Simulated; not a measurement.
# GeH (hydrogen-terminated (001) film, symmetric dihydride, 4 layers): the gap up the ladder of methods, part 2 of 2

Aim: the gap of GeH (hydrogen-terminated (001) film, symmetric dihydride, 4 layers) at several levels of theory on one structure, with the time that each takes.

Density functionals, hybrids and G0W0, plane waves, PAW. Known limits of the many-body steps: finite bands, screening cutoff and k mesh; no spin-orbit coupling in G0W0.

So far. Step 3 (PBEsol+SOC on the 6×6×1 mesh): Over mesh and listed points the gap is 1.827 eV, direct, at k = Γ. PBEsol+SOC against PBEsol: 1.827 − 1.891 = −0.064 eV, with the same mesh, set of files (read in its fully relativistic form for the spin-orbit run) and cutoff, and both edges at the same k points.

### 5. G0W0@PBEsol, 4×4×1 mesh, 833 empty bands, screening to 75 eV, PAW set soft_1 files

G0W0 replaces the xc potential by a self-energy built once from the orbitals of the start. Levels are corrected in the window of bands that the input names, at points of the mesh.

This step: G0W0 on PBEsol, plane waves, PAW; PAW set soft_1.

File input.yaml:

```yaml
crystal:
  lattice:
    - [4.000810168, 0.0, 0.0]
    - [0.0, 4.000810168, 0.0]
    - [0.0, 0.0, 35.3]
  atoms:
    - { symbol: Ge, position: [0.0, 0.0, 0.4410317727] }
    - { symbol: Ge, position: [1.0, 0.5, 0.4800650384] }
    - { symbol: Ge, position: [0.5, 0.5, 0.5199349616] }
    - { symbol: Ge, position: [0.5, 1.0, 0.5589682273] }
    - { symbol: H, position: [0.3043042595, 1.0, 0.4145219567] }
    - { symbol: H, position: [0.6956957405, 1.0, 0.4145219567] }
    - { symbol: H, position: [0.1956957405, 1.0, 0.5854780433] }
    - { symbol: H, position: [0.8043042595, 0.0, 0.5854780433] }
  periodic: [true, true, false]
kpoints:
  mp_grid: { grid: [4, 4, 1] }
hamiltonian:
  xc: pbesol
  pseudopotentials: { kind: paw, paw: { folder: soft_1 }, xc_functional: pbe }
scf:
  occupations: { method: fixed }
  convergence: { dr2_threshold: 1.0e-10 }
gw:
  n_empty_bands: 833
  ecut_chi: 75.0
  qp_bands: [v2, c2]
  qp_kpoints: band_edges
  screening: { model: contour_deformation }
```

Command:

```sh
$ dft run input.yaml --threads 3 --pin off --max-ram 92160MiB --backend cuda --events-out ev --progress --plain --runs-dir out --devices 1 --max-vram 13GiB
```

Numbers of over 12 decimals in the logs are rounded to 6 here.

Log:

```text
GPUs: using 1 of 1 available (devices: 1).
[...]
GPU FFT provider: cuFFT
GPU libraries: cuBLAS 13.8.2, cuFFT 12.4.0, cuSOLVER 12.3.4
Crystal: 8 atoms, lattice volume = 565.029 Å³
Basis set: ecut = 420 eV, 11037 PW (Γ)
Bands: 38, of which v1, the nominal top of the filled ones, is band 30 counted from 1 (29 counted from 0)
Symmetry: 8 space group operations
[...]
k-points: 9 of 16
[...]
1    32     -2.1078    -6.8281    -3.4838   -10.7938  0.7575    -1.6187    -1.6259  root
[...]
8    29     -7.4491   -14.7017     1.8638   -12.2741  0.7126    -8.0255    -8.0129  root
     8    30     -7.4491   -14.7017     1.8638   -12.2741  0.7126    -8.0255    -8.0129  root
     8    31     -2.0937    -6.5051    -3.5364   -10.3866  0.7501    -1.7450    -1.7486  root
     8    32     -2.0937    -6.5051    -3.5364   -10.3866  0.7501    -1.7450    -1.7486  root
[key lines of the parts left out:]
SCF converged after 11 iterations
Free energy (F): -17075.171854 eV
Fermi energy:    -5.042300 eV
```

It took 40 s on 1 × NVIDIA H100 80GB HBM3 (shared by 6 runs) with 3 threads of AMD EPYC 7R13 (Zen 3), shared host; peak memory 3.6 GiB.

Numbers from this step:

```yaml
bands_summed: 863
plane_waves_in_the_screening_matrix: 797
g0w0_gap_over_the_corrected_points: 2.923 eV
k_of_the_valence_top: 0, 0, 0
k_of_the_conduction_bottom: 0, 0, 0
starting_gap_on_the_mesh: 1.887 eV
z_at_the_valence_top: 0.7397
z_at_the_conduction_bottom: 0.7507
least_direct_g0w0_gap_over_the_corrected_points: 2.923 eV
```

Over 6 of 9 irreducible mesh points the G0W0 gap is 2.923 eV, direct, at k = Γ. The PBEsol gap of this run on the mesh is 1.887 eV. Other states bound it: the two that bound the G0W0 gap lie 2.052 eV apart in PBEsol, so state for state the correction is 2.923 − 2.052 = +0.871 eV, while gap against gap it is 2.923 − 1.887 = +1.036 eV.

### 6. Gap and time by level

Each gap is the least one over the points named; times are wall times on shared hosts, not benchmarks. A G0W0 time includes the run's own self-consistent start. Runs with listed points see these and the mesh alone, so an edge that moves elsewhere is missed. Rows marked * are further runs, not shown as steps, whose inputs differ from the G0W0 step on the same start in the columns given; solver thresholds can differ too.

```csv
level,mesh,"files, cutoff","bands summed, screening",points,gap (eV),valence top,conduction bottom,least direct gap (eV),time
PBEsol,6×6×1,"soft_1 PAW, 420 eV",-,mesh and path,1.891,Γ,Γ,1.891,19 s
PBEsol+SOC,6×6×1,"soft_1 PAW, 420 eV",-,mesh and listed points,1.827,Γ,Γ,1.827,11 s
HSE06,6×6×1,"soft_1 PAW, 420 eV",-,mesh and listed points,2.699,Γ,"(0.333, 0.000, 0.000)",2.740,57 s
G0W0@PBEsol*,4×4×1,"soft_1 PAW, 420 eV","366, 41 eV",6 of 9 irreducible mesh points,2.765,Γ,Γ,2.765,28 s
G0W0@PBEsol,4×4×1,"soft_1 PAW, 420 eV","863, 75 eV",6 of 9 irreducible mesh points,2.923,Γ,Γ,2.923,40 s
```

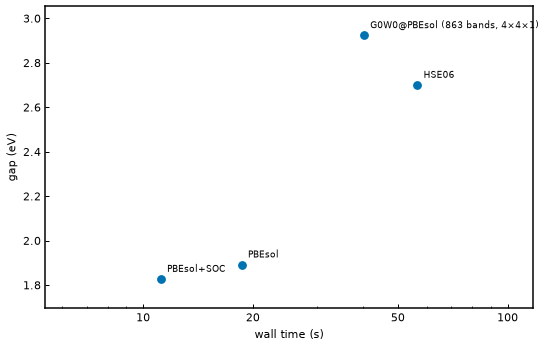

Gap against wall time for the runs shown as steps.

### 7. What came out

```
PBEsol, over mesh and path                                          : 1.891 eV
PBEsol+SOC, over mesh and listed points                             : 1.827 eV
HSE06, over mesh and listed points                                  : 2.699 eV
G0W0@PBEsol (863 bands, 4×4×1), over 6 of 9 irreducible mesh points : 2.923 eV
known limits                                                        : finite bands, screening cutoff and k mesh; no spin-orbit coupling in G0W0
```

In words: The rows run from 1.827 eV (PBEsol+SOC) to 2.923 eV (G0W0@PBEsol (863 bands, 4×4×1)). They differ in mesh, bands and screening cutoff of G0W0 and the points over which the gap was sought as well as in level, so only pairs that share these are like for like. PBEsol+SOC against PBEsol: 1.827 − 1.891 = −0.064 eV, with the same mesh, set of files (read in its fully relativistic form for the spin-orbit run) and cutoff, and both edges at the same k points. The spin-orbit run sees mesh and listed points alone, so its gap is an upper bound: the coupling can move an edge off these points, and the change over the zone, its sign included where it is small, is not known. G0W0@PBEsol (863 bands, 4×4×1) moves the gap of its own start on the mesh by 2.923 − 1.887 = +1.036 eV, with other states at the edges (they lie 2.052 eV apart at the start). Both edges that PBEsol shows over mesh and path lie at k points where levels were corrected. Levels at other points were not corrected, so a lower G0W0 gap elsewhere in the zone is not ruled out. What spin-orbit coupling does to the G0W0 levels was not computed, so no sum with the G0W0 gap is formed. For G0W0@PBEsol: from 366 bands and 41 eV to 863 bands and 75 eV the gap moves by 2.923 − 2.765 = +0.158 eV; bands and screening cutoff rise together, so their parts are not told apart. Two runs can't test a law of convergence, so the limit is not known. The G0W0 runs are scalar-relativistic. No pair of G0W0 runs that differ in the mesh alone is shown (4×4×1 is a supercell whose nearest images lie 16 Å apart), so the error from the mesh is not known here. G0W0 is shown with one set of atomic data (soft_1 PAW), so the error from the files is not known here.

[Paths, hosts, dates, memory and timing lines, banners, echoed tables and standing remarks are left out of the program output.]

[Logs are printed without paths, hosts, clocks, repeated set-up lines and the standing remarks that a program may print on its own settings, such as how far it seeks lower states.]

[Runs of the session that timed out or met a known fault of the program may be left out.]

[Cells called generated may have been cut or substituted from an entry of the Crystallography Open Database or the Materials Project.]

[Hosts, paths, dates, database ids (printed as entryN), source tags and the programs' standing remarks are cut or masked in the printed files.]
